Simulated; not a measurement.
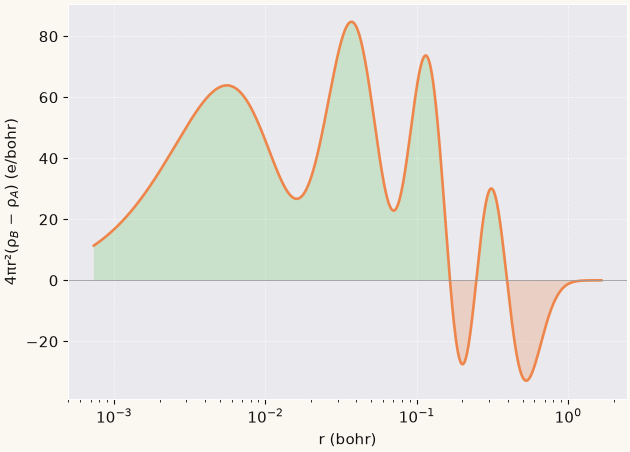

Two nuclei with the same 44 electrons, [Kr] 4d8, were computed: Er²⁴⁺; U⁴⁸⁺. Level of theory: scalar-relativistic Kohn-Sham, BLYP, spin-unpolarised, spherical densities, finite nucleus. Computed with the in-house radial solver.

The plot shows the radial density of run B less that of run A; on the logarithmic r axis, areas aren't charges.

Q: Assign A and B and describe the change of the density.

Answer: A is Er²⁴⁺; B is U⁴⁸⁺. B holds 11 electrons more than A where the difference is positive (most at r = 0.037 bohr) and 11 electrons fewer where it is negative (most at r = 0.53 bohr), with no net change. The larger nuclear charge draws every shell in.

Cost: of two timed runs behind this, the shorter took 0.08 s of wall time and the longer 0.09 s, on one thread (processor not recorded).
